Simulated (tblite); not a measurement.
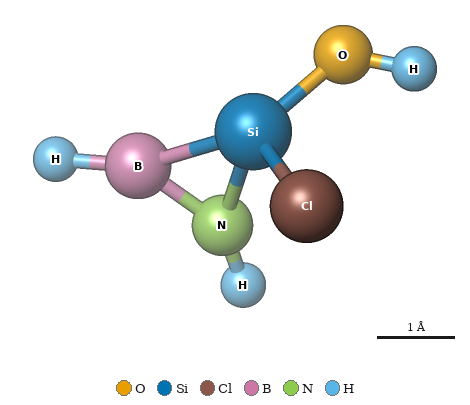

Fig. 1: The starting structure (ball-and-stick view, seen at a tilt).

# BSiNH₃ClO: molecular dynamics

BSiNH₃ClO, SMILES O[Si]1(Cl)BN1, computed with GFN2-xTB, R-SCC (tblite 0.8.0).

The geometry comes from this level: GFN2-xTB.

Log
```
Time[ps]      Etot[eV]     Epot[eV]     Ekin[eV]    T[K]
0.0000        -437.9383    -438.2542       0.3159   305.4
0.0030        -437.9382    -438.1477       0.2095   202.6
0.0060        -437.9383    -438.1938       0.2555   247.1
0.0090        -437.9383    -438.0883       0.1501   145.1
0.0120        -437.9383    -438.1353       0.1970   190.5
0.0150        -437.9383    -438.0562       0.1179   114.0
0.0180        -437.9383    -438.1257       0.1874   181.2
0.0210        -437.9383    -438.0317       0.0934    90.4
0.0240        -437.9383    -438.1019       0.1636   158.2
0.0270        -437.9383    -438.0137       0.0754    72.9
0.0300        -437.9383    -438.0888       0.1505   145.5
0.0330        -437.9383    -438.0042       0.0660    63.8
0.0360        -437.9383    -438.0503       0.1120   108.3
0.0390        -437.9383    -438.0469       0.1086   105.0
0.0420        -437.9383    -438.0976       0.1592   154.0
0.0450        -437.9383    -438.0673       0.1290   124.7
0.0480        -437.9383    -438.0967       0.1584   153.2
0.0510        -437.9383    -438.0969       0.1585   153.3
0.0540        -437.9383    -438.0981       0.1598   154.5
0.0570        -437.9383    -438.0561       0.1178   113.9
0.0600        -437.9383    -438.0591       0.1208   116.8
Potential energy: -16.098377 Eh
Dipole: 1.4380 D
O1 -0.4802
Si2 +0.5318
Cl3 -0.2434
B4 +0.2055
N5 -0.3827
H6 +0.3138
H7 -0.0878
H8 +0.1429
Final positions (angstrom):
O      0.212618     0.622594     1.786627
Si     0.300474     0.663216     0.151301
Cl    -0.826901     2.209693    -0.367081
B      0.887056    -0.828490    -0.813476
N     -0.478899    -0.709511    -0.732309
H     -0.536642     1.095947     2.166941
H      1.753951    -1.538204    -1.324982
H     -1.222227    -1.334919    -0.919972
```

Trajectory as extended XYZ (Å, eV, eV/Å), 21 frames, from step=0 to step=600
```
8
Properties=species:S:1:pos:R:3:forces:R:3 step=0 time_fs=0.0 energy=-438.25417 temperature=305.4
O     0.1981    0.5804    1.7938   -0.0008  -0.0029   0.0205
Si    0.2751    0.6450    0.1716    0.0049   0.0173   0.0011
Cl   -0.8190    2.2699   -0.4010   -0.0003   0.0001  -0.0007
B     0.9001   -0.7662   -0.9265   -0.0028  -0.0035  -0.0016
N    -0.4332   -0.8154   -0.6119   -0.0008  -0.0100  -0.0046
H    -0.5589    0.8874    2.2945    0.0027  -0.0036  -0.0183
H     1.6671   -1.3938   -1.5254   -0.0032   0.0024   0.0007
H    -1.2293   -1.4073   -0.7952    0.0004   0.0002   0.0028
8
Properties=species:S:1:pos:R:3:forces:R:3 step=30 time_fs=3.0 energy=-438.14770 temperature=202.6
O     0.2006    0.6022    1.7909   -0.2444  -0.0255   0.3224
Si    0.2834    0.6337    0.1747   -0.0678   0.1768  -0.2882
Cl   -0.8247    2.2707   -0.3965    0.1121  -0.1362   0.0075
B     0.9109   -0.7849   -0.9160   -1.8577   1.3117   1.1647
N    -0.4379   -0.8061   -0.6337    1.0002   0.6201   0.3957
H    -0.6042    0.8399    2.2652    0.2176  -0.0476  -0.0936
H     1.5957   -1.3716   -1.5182    1.6143  -1.3094  -1.2584
H    -1.2314   -1.3712   -0.7812   -0.7743  -0.5900  -0.2501
8
Properties=species:S:1:pos:R:3:forces:R:3 step=60 time_fs=6.0 energy=-438.19382 temperature=247.1
O     0.2020    0.6238    1.7895   -0.1261  -0.1547   0.3118
Si    0.2914    0.6230    0.1771   -0.1844   0.5728  -0.3208
Cl   -0.8302    2.2712   -0.3921    0.2194  -0.2478   0.0154
B     0.9103   -0.7958   -0.8991    0.1979  -0.4465  -0.8421
N    -0.4382   -0.7941   -0.6532   -0.6516  -0.4386   0.3749
H    -0.6340    0.7894    2.2301    0.0626   0.0318   0.0799
H     1.6291   -1.4330   -1.5892   -0.2189   0.2864   0.4651
H    -1.2791   -1.3712   -0.7850    0.7011   0.3966  -0.0841
8
Properties=species:S:1:pos:R:3:forces:R:3 step=90 time_fs=9.0 energy=-438.08832 temperature=145.1
O     0.2027    0.6446    1.7898   -0.1216  -0.2470   0.2804
Si    0.2988    0.6140    0.1784   -0.2311   0.8274  -0.3272
Cl   -0.8351    2.2711   -0.3876    0.2996  -0.3317   0.0112
B     0.9100   -0.8092   -0.8878    0.9084  -1.0290  -1.6230
N    -0.4413   -0.7840   -0.6704   -0.4464  -0.3615   0.4992
H    -0.6574    0.7412    2.2010    0.0212   0.0679   0.1712
H     1.6561   -1.4806   -1.6314   -0.8666   0.8542   1.1425
H    -1.2812   -1.3471   -0.7981    0.4365   0.2197  -0.1544
8
Properties=species:S:1:pos:R:3:forces:R:3 step=120 time_fs=12.0 energy=-438.13531 temperature=190.5
O     0.2025    0.6641    1.7917   -0.3643  -0.3255   0.2949
Si    0.3056    0.6075    0.1788   -0.1976   0.7462  -0.4224
Cl   -0.8393    2.2702   -0.3830    0.3489  -0.3812  -0.0066
B     0.9159   -0.8299   -0.8884   -0.1777  -0.0804  -0.7044
N    -0.4462   -0.7757   -0.6844    1.1764   0.4473   0.6914
H    -0.6765    0.6987    2.1854    0.2459   0.0817   0.1035
H     1.6176   -1.4630   -1.5845   -0.1006   0.1522   0.3963
H    -1.2568   -1.3109   -0.8259   -0.9310  -0.6402  -0.3528
8
Properties=species:S:1:pos:R:3:forces:R:3 step=150 time_fs=15.0 energy=-438.05616 temperature=114.0
O     0.2006    0.6818    1.7951   -0.1811  -0.4166   0.0613
Si    0.3117    0.6032    0.1778   -0.1960   0.6763  -0.3819
Cl   -0.8426    2.2684   -0.3785    0.3814  -0.4021  -0.0287
B     0.9194   -0.8504   -0.8938   -2.0553   1.6643   1.0966
N    -0.4458   -0.7659   -0.6945   -0.0194  -0.4921   0.3425
H    -0.6779    0.6634    2.1801    0.0768   0.1102   0.1841
H     1.5816   -1.4422   -1.5142    1.6070  -1.3929  -1.2365
H    -1.2865   -1.3128   -0.8794    0.3866   0.2529  -0.0374
8
Properties=species:S:1:pos:R:3:forces:R:3 step=180 time_fs=18.0 energy=-438.12572 temperature=181.2
O     0.1978    0.6972    1.7987   -0.0060  -0.4782  -0.1826
Si    0.3173    0.6012    0.1757   -0.2304   0.8029  -0.1163
Cl   -0.8450    2.2656   -0.3741    0.4032  -0.4073  -0.0526
B     0.9099   -0.8605   -0.8933   -0.0184   0.2580  -0.2999
N    -0.4451   -0.7586   -0.7024   -0.6729  -0.8602   0.0454
H    -0.6725    0.6374    2.1902   -0.0555   0.1154   0.2116
H     1.6496   -1.5110   -1.5188   -0.1243   0.0769   0.2271
H    -1.2932   -1.2997   -0.9372    0.7043   0.4925   0.1673
8
Properties=species:S:1:pos:R:3:forces:R:3 step=210 time_fs=21.0 energy=-438.03170 temperature=90.4
O     0.1947    0.7101    1.8015   -0.1737  -0.5523  -0.2241
Si    0.3221    0.6016    0.1733   -0.2532   0.8361   0.1226
Cl   -0.8464    2.2618   -0.3697    0.4042  -0.3939  -0.0845
B     0.8994   -0.8676   -0.8942    1.3279  -0.4932  -0.8314
N    -0.4474   -0.7560   -0.7096    0.5179  -0.0317   0.2974
H    -0.6685    0.6215    2.2167    0.1744   0.1379   0.0309
H     1.7167   -1.5819   -1.5142   -1.1518   0.9208   0.8754
H    -1.2548   -1.2538   -0.9853   -0.8458  -0.4237  -0.1865
8
Properties=species:S:1:pos:R:3:forces:R:3 step=240 time_fs=24.0 energy=-438.10187 temperature=158.2
O     0.1908    0.7199    1.8030    0.0252  -0.5694  -0.3571
Si    0.3261    0.6045    0.1712   -0.3001   0.6392   0.1887
Cl   -0.8468    2.2570   -0.3656    0.3857  -0.3476  -0.1222
B     0.8983   -0.8779   -0.9011    0.7124   0.0822  -0.1176
N    -0.4477   -0.7543   -0.7155   -0.0591  -0.3151  -0.0414
H    -0.6527    0.6171    2.2472    0.0487   0.1202   0.0014
H     1.6950   -1.5822   -1.4419   -0.5977   0.4495   0.3405
H    -1.2694   -1.2325   -1.0438   -0.2152  -0.0590   0.1077
8
Properties=species:S:1:pos:R:3:forces:R:3 step=270 time_fs=27.0 energy=-438.01369 temperature=72.9
O     0.1872    0.7267    1.8026    0.2904  -0.5561  -0.4631
Si    0.3292    0.6093    0.1697   -0.3653   0.3613   0.1511
Cl   -0.8464    2.2514   -0.3618    0.3490  -0.2773  -0.1639
B     0.9015   -0.8863   -0.9082   -1.6005   1.9452   1.3831
N    -0.4482   -0.7545   -0.7216   -0.7936  -0.6094  -0.4902
H    -0.6334    0.6229    2.2784   -0.1460   0.0865   0.0212
H     1.6363   -1.5564   -1.3484    1.4730  -1.3667  -1.0036
H    -1.3014   -1.2168   -1.0921    0.7929   0.4164   0.5654
8
Properties=species:S:1:pos:R:3:forces:R:3 step=300 time_fs=30.0 energy=-438.08881 temperature=145.5
O     0.1849    0.7305    1.7998    0.1483  -0.5787  -0.2796
Si    0.3312    0.6154    0.1686   -0.3954   0.2135   0.1452
Cl   -0.8450    2.2451   -0.3584    0.2940  -0.1915  -0.2071
B     0.8952   -0.8820   -0.9061   -0.1492   0.6358   0.6524
N    -0.4527   -0.7578   -0.7301    0.3175   0.2059   0.0386
H    -0.6230    0.6367    2.3094    0.0518   0.1000  -0.1736
H     1.6711   -1.6186   -1.3205    0.1231  -0.1101  -0.2328
H    -1.2824   -1.1743   -1.0993   -0.3901  -0.2750   0.0569
8
Properties=species:S:1:pos:R:3:forces:R:3 step=330 time_fs=33.0 energy=-438.00424 temperature=63.8
O     0.1835    0.7311    1.7955    0.2473  -0.5597  -0.1991
Si    0.3319    0.6221    0.1680   -0.4215   0.1461   0.1411
Cl   -0.8429    2.2384   -0.3555    0.2274  -0.0842  -0.2494
B     0.8871   -0.8722   -0.8985    1.3161  -0.7814  -0.0632
N    -0.4558   -0.7602   -0.7387    0.4112   0.5275   0.2586
H    -0.6106    0.6587    2.3271   -0.0127   0.0846  -0.1785
H     1.7228   -1.6952   -1.3171   -1.1161   1.1385   0.3923
H    -1.2908   -1.1518   -1.0993   -0.6517  -0.4713  -0.1018
8
Properties=species:S:1:pos:R:3:forces:R:3 step=360 time_fs=36.0 energy=-438.05026 temperature=108.3
O     0.1835    0.7287    1.7900    0.4561  -0.5344  -0.1542
Si    0.3314    0.6292    0.1678   -0.4373  -0.0398  -0.0019
Cl   -0.8403    2.2314   -0.3532    0.1437   0.0501  -0.2939
B     0.8884   -0.8677   -0.8910    0.7843  -0.6225   0.0314
N    -0.4572   -0.7597   -0.7460   -0.9300   0.0828  -0.1654
H    -0.6005    0.6881    2.3305   -0.2106   0.0715  -0.0599
H     1.6895   -1.6843   -1.2852   -0.6962   0.8296   0.2032
H    -1.3397   -1.1631   -1.1020    0.8900   0.1627   0.4406
8
Properties=species:S:1:pos:R:3:forces:R:3 step=390 time_fs=39.0 energy=-438.04694 temperature=105.0
O     0.1858    0.7234    1.7839    0.2306  -0.5317   0.1987
Si    0.3295    0.6362    0.1675   -0.3767  -0.2972  -0.2413
Cl   -0.8373    2.2246   -0.3517    0.0367   0.2010  -0.3419
B     0.8945   -0.8668   -0.8825   -1.6123   1.3668   0.9623
N    -0.4629   -0.7582   -0.7538    0.1504   0.4990   0.2790
H    -0.6049    0.7239    2.3264   -0.0004   0.0803  -0.1986
H     1.6098   -1.6160   -1.2423    1.3382  -1.1819  -0.7620
H    -1.3298   -1.1677   -1.0739    0.2335  -0.1363   0.1038
8
Properties=species:S:1:pos:R:3:forces:R:3 step=420 time_fs=42.0 energy=-438.09757 temperature=154.0
O     0.1894    0.7153    1.7788    0.1425  -0.5054   0.3865
Si    0.3265    0.6423    0.1665   -0.2982  -0.3170  -0.3115
Cl   -0.8342    2.2182   -0.3509   -0.0684   0.3539  -0.3789
B     0.8903   -0.8572   -0.8675   -0.7828   0.5035   0.4061
N    -0.4676   -0.7535   -0.7598    1.1229   0.9451   0.7359
H    -0.6108    0.7664    2.3066    0.0479   0.0760  -0.1805
H     1.6212   -1.6253   -1.2533    0.6356  -0.4468  -0.3676
H    -1.3053   -1.1869   -1.0381   -0.7996  -0.6093  -0.2900
8
Properties=species:S:1:pos:R:3:forces:R:3 step=450 time_fs=45.0 energy=-438.06730 temperature=124.7
O     0.1939    0.7043    1.7756    0.2338  -0.4815   0.3523
Si    0.3225    0.6475    0.1647   -0.2444  -0.1312  -0.1875
Cl   -0.8313    2.2128   -0.3511   -0.1632   0.5035  -0.4009
B     0.8802   -0.8439   -0.8494    1.2742  -1.2953  -0.7431
N    -0.4672   -0.7439   -0.7618   -0.8058  -0.0403   0.3289
H    -0.6145    0.8156    2.2727   -0.1011   0.0914   0.0051
H     1.6853   -1.6715   -1.2943   -0.8873   1.0733   0.4982
H    -1.3254   -1.2456   -1.0194    0.6940   0.2802   0.1470
8
Properties=species:S:1:pos:R:3:forces:R:3 step=480 time_fs=48.0 energy=-438.09674 temperature=153.2
O     0.1994    0.6908    1.7745   -0.0774  -0.3769   0.4640
Si    0.3178    0.6522    0.1622   -0.1116  -0.1414  -0.1273
Cl   -0.8288    2.2085   -0.3523   -0.2617   0.6450  -0.4168
B     0.8790   -0.8396   -0.8366    1.2460  -1.1413  -0.8526
N    -0.4706   -0.7341   -0.7615   -0.6502  -0.2574   0.3878
H    -0.6233    0.8722    2.2372    0.1333   0.0372  -0.0262
H     1.6844   -1.6373   -1.2986   -0.7878   0.8855   0.4911
H    -1.3006   -1.2874   -0.9927    0.5094   0.3494   0.0800
8
Properties=species:S:1:pos:R:3:forces:R:3 step=510 time_fs=51.0 energy=-438.09686 temperature=153.3
O     0.2046    0.6753    1.7757   -0.2781  -0.2446   0.4004
Si    0.3128    0.6565    0.1593    0.0865  -0.3664  -0.1355
Cl   -0.8270    2.2058   -0.3545   -0.3508   0.7639  -0.4230
B     0.8863   -0.8432   -0.8299   -0.9518   0.9145   0.2361
N    -0.4769   -0.7252   -0.7586    1.1404   0.4141   0.7172
H    -0.6219    0.9318    2.2003    0.2445  -0.0314   0.0369
H     1.6286   -1.5393   -1.2684    1.0443  -0.9490  -0.5525
H    -1.2437   -1.3078   -0.9617   -0.9350  -0.5010  -0.2797
8
Properties=species:S:1:pos:R:3:forces:R:3 step=540 time_fs=54.0 energy=-438.09810 temperature=154.5
O     0.2085    0.6584    1.7791   -0.1461  -0.1910   0.0957
Si    0.3080    0.6597    0.1561    0.2101  -0.3711   0.0663
Cl   -0.8260    2.2050   -0.3577   -0.4027   0.8449  -0.4072
B     0.8875   -0.8408   -0.8220   -0.8737   0.9132   0.1324
N    -0.4781   -0.7150   -0.7518    0.1768  -0.6892   0.3570
H    -0.6020    0.9897    2.1679    0.0396   0.0032   0.2580
H     1.6491   -1.5091   -1.2781    0.9361  -0.9029  -0.5039
H    -1.2438   -1.3544   -0.9487    0.0597   0.3929   0.0018
8
Properties=species:S:1:pos:R:3:forces:R:3 step=570 time_fs=57.0 energy=-438.05607 temperature=113.9
O     0.2114    0.6405    1.7830   -0.3022  -0.0064  -0.0611
Si    0.3038    0.6617    0.1531    0.2591  -0.1802   0.4047
Cl   -0.8259    2.2063   -0.3619   -0.4118   0.8709  -0.3726
B     0.8830   -0.8322   -0.8138    1.2654  -0.7632  -1.0936
N    -0.4778   -0.7087   -0.7426   -0.4244  -1.3005   0.1242
H    -0.5759    1.0467    2.1560    0.1551  -0.0882   0.2710
H     1.7377   -1.5468   -1.3239   -0.9991   0.6709   0.6142
H    -1.2458   -1.3727   -0.9375    0.4580   0.7968   0.1131
8
Properties=species:S:1:pos:R:3:forces:R:3 step=600 time_fs=60.0 energy=-438.05915 temperature=116.8
O     0.2126    0.6226    1.7866   -0.4079   0.1719  -0.1482
Si    0.3005    0.6632    0.1513    0.2913  -0.1971   0.5435
Cl   -0.8269    2.2097   -0.3671   -0.3899   0.8403  -0.3282
B     0.8871   -0.8285   -0.8135    1.1955  -0.7453  -1.0725
N    -0.4789   -0.7095   -0.7323    1.0031  -0.2444   0.3619
H    -0.5366    1.0959    2.1669    0.2520  -0.1976   0.2114
H     1.7539   -1.5382   -1.3250   -1.1056   0.6996   0.6373
H    -1.2222   -1.3349   -0.9200   -0.8386  -0.3273  -0.2052
```

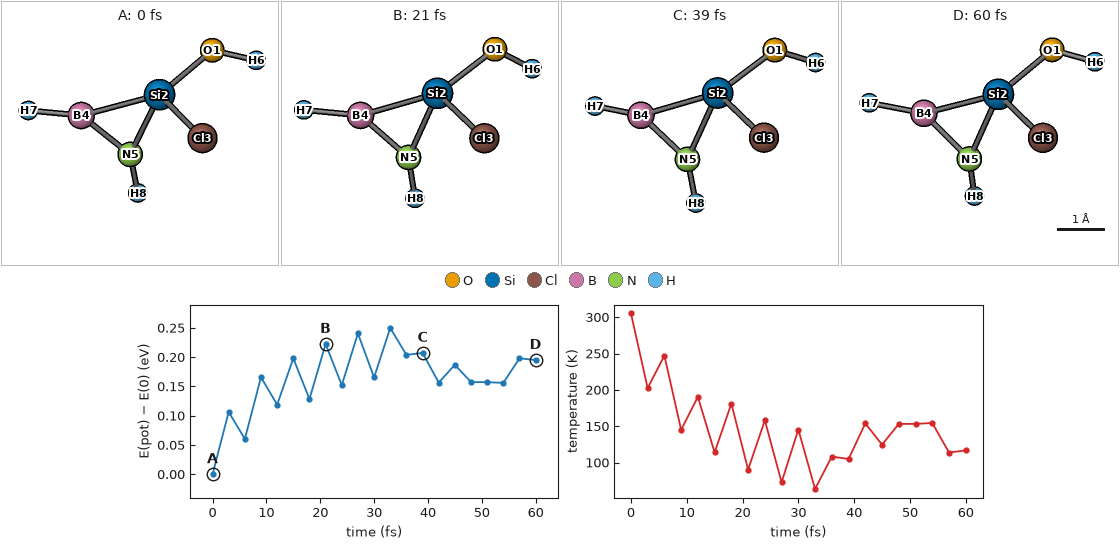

Fig. 2: Frames of the molecular dynamics (ball-and-stick, seen at a tilt) above the curves, on which the letters mark them. The trajectory kept here has 21 frames over 60 fs. The temperature starts at 305 K, ranges from 64 to 305 K and averages 127 K over the second half. The potential energy ends 0.195 eV above its first value. After an unweighted best fit of the last frame on the first, the root-mean-square displacement is 0.13 Å, and Cl3 has moved furthest (0.21 Å).

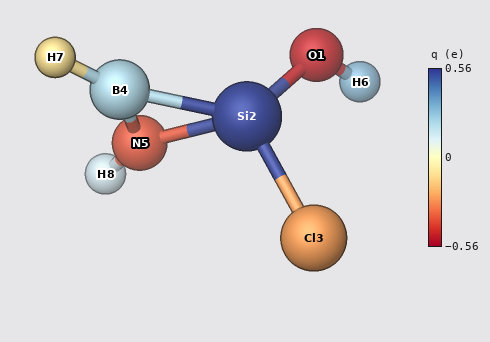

Fig. 3: Mulliken charges, as the colour of each atom (ball-and-stick view, seen at an oblique angle; atoms are numbered from 1 in the order of the input). By element: O −0.48, Si +0.53, Cl −0.24, B +0.21, N −0.38 and H −0.09 to +0.31 e.

The run was set up as follows.

Input file (job.py)
```python
import json
import numpy as np
from ase.io import read
from tblite.ase import TBLite
from ase.units import Hartree
from ase.units import Debye
from ase import units
from ase.md.velocitydistribution import MaxwellBoltzmannDistribution, Stationary, ZeroRotation
from ase.md.verlet import VelocityVerlet

mol = read("geom.xyz")
start = mol.get_positions()

mol.calc = TBLite(method="GFN2-xTB", verbosity=0)
MaxwellBoltzmannDistribution(mol, temperature_K=300, rng=np.random.default_rng(815))
Stationary(mol)
ZeroRotation(mol)
dyn = VelocityVerlet(mol, timestep=0.1 * units.fs, trajectory="md.traj", logfile="-", loginterval=30)
dyn.run(600)
print(f"Potential energy: {mol.get_potential_energy() / Hartree:.6f} Eh")
print(f"Dipole: {np.linalg.norm(mol.get_dipole_moment()) / Debye:.4f} D")
for a, q in zip(mol, mol.get_charges()):
    print(f"{a.symbol}{a.index + 1} {q:+.4f}")
print("Final positions (angstrom):")
for a in mol:
    print(f"{a.symbol:<2} {a.x:12.6f} {a.y:12.6f} {a.z:12.6f}")
json.dump(dict(energy=mol.get_potential_energy(), forces=mol.get_forces().tolist(), dipole=mol.get_dipole_moment().tolist(), charges=mol.get_charges().tolist(),
               symbols=mol.get_chemical_symbols(), start=start.tolist(), final=mol.positions.tolist()), open("results.json", "w"))
```

File geom.xyz
```
8

O      0.198050     0.580380     1.793840
Si     0.275140     0.645020     0.171580
Cl    -0.818990     2.269900    -0.400990
B      0.900140    -0.766210    -0.926520
N     -0.433220    -0.815430    -0.611890
H     -0.558950     0.887420     2.294510
H      1.667090    -1.393770    -1.525360
H     -1.229270    -1.407290    -0.795170
```

Run as:
```bash
python job.py
```

Summary

```tsv
quantity	value
outcome	finished
mean temperature over the second half	127 K
trajectory	21 frames kept, 60 fs
potential energy (last step)	−16.098377 hartree
largest force (last step)	1.771 eV/Å
dipole moment (last step)	1.44 D
hardware	1 thread of Intel Xeon @ 2.50GHz (Skylake/Cascade Lake), 189 GiB of memory available, shared host
wall time	6.9 s
peak memory	0.089 GiB
```

Remarks

Settings chosen away from the usual ones: time_step. So short a trajectory is not equilibrated.
